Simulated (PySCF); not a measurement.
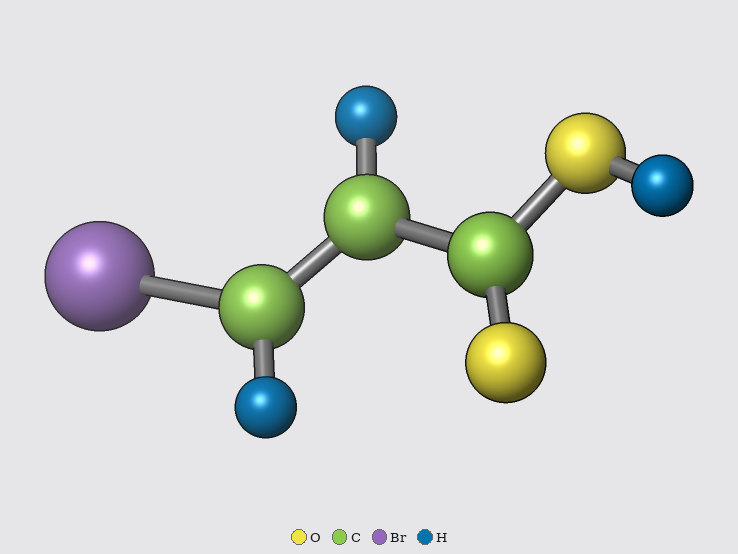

A ball-and-stick model of a molecule.

Computed geometry: PBE0-D3(BJ)/def2-SVP optimisation. No frequency run is at hand to confirm it as a minimum.

### Count the atoms of each element.

C₃H₃BrO₂, 9 atoms: 3 carbon, 3 hydrogen, 1 bromine and 2 oxygen.

### Write the SMILES.

O=C(O)/C=C/Br

### Name some functional groups or characteristic bonds that it holds.

Among them: carboxylic acid, alkene, C–Br bond.

### Does it have rings?

It has no ring.

### Count the bonded pairs by element.

2 C–O, 2 C–C, 2 C–H, 1 C–Br, 1 O–H.

Run time: the PBE0-D3(BJ)/def2-SVP geometry optimisation behind this (9 atoms in its input) took 40 s of wall time on one thread (processor not recorded).
